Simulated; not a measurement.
**How methods differ on BNH2F (SMILES N[B]F)**

BNH2F: 5 atoms, total charge 0, spin state doublet. As SMILES, `N[B]F`. Geometry: relaxed at PBE0-D4/def2-TZVP. This is one conformer, not always the lowest.

Each level gives the vertical ionisation energy (to the singlet cation) (eV). The values are calculated.

```
            level                    kind  program  value (eV)  less FCI/STO-3G  CPU time (all runs)
     UBLYP/STO-3G                     GGA  unnamed        5.49            +0.61                1.9 s
      UPBE/STO-3G                     GGA  unnamed        5.62            +0.74                1.9 s
    UB3LYP/STO-3G           global hybrid  unnamed        5.94            +1.06                  2 s
    UBHLYP/STO-3G           global hybrid  unnamed        6.18            +1.30                  2 s
UCAM-B3LYP/STO-3G  range-separated hybrid  unnamed        5.98            +1.10                2.4 s
   UB2PLYP/STO-3G           double hybrid  unnamed        5.58            +0.70                2.5 s
     UCCSD/STO-3G   coupled cluster or CI  unnamed        5.06            +0.18               0.28 s
 UCCSDT(Q)/STO-3G   coupled cluster or CI  unnamed        4.86            -0.02                1.5 s
       FCI/STO-3G      exact in the basis  unnamed        4.88             0.00              1.7 min
```

FCI/STO-3G is exact within its basis and frozen core, so for wave-function methods in that basis the difference is their error; functionals converge differently with the basis, so for them it is only a difference. The values span 4.86 to 6.18 eV. All rows use very small basis sets, so even the best lies far from the true value. CPU times are rough (shared hosts): they show what a rung costs within a factor of a few.

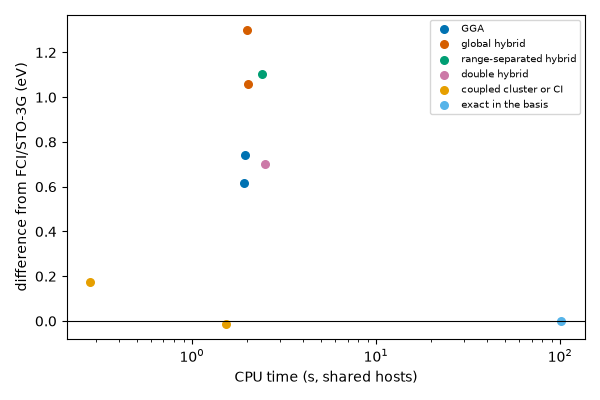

Difference from FCI/STO-3G against processor time, one point a level.

Time and hardware: 18 timed runs behind this (inputs of 5 atoms) needed 0.12 to 52 s of wall time each (median 1.1 s), on one thread of Arm Neoverse V2. Launch command of the longest: `dft run input.yaml --threads 1 --pin off --max-ram 2610MiB --events-out events.jsonl --progress --plain --runs-dir runs`. The machines were shared, so the times are rough. The program was a development build.
